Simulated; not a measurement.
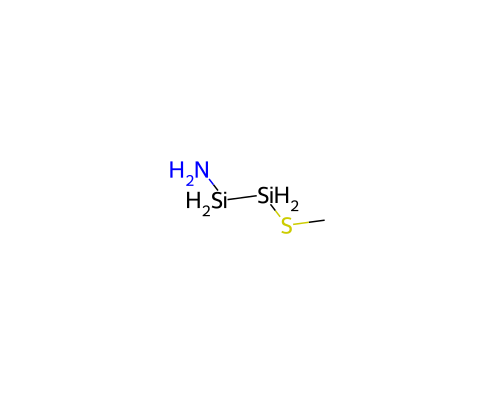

(Drawn from a calculation with the program.)

Question: Transcribe the drawing into SMILES.

Answer: CS[SiH2][SiH2]N

Question: Give the formula, hydrogens included.

Answer: CH9NSSi2.

Question: An optimisation with PBE0-D4/def2-TZVP gave a structure of which point group?

Answer: C1. Other conformers may differ.

The PBE0-D4/def2-TZVP relaxation behind this (14 atoms in its input) took 92 s (wall time) on one NVIDIA H100 GPU, with 2 threads of AMD EPYC 7R13. The host and GPU were shared, so the time is rough. The program was a development build.
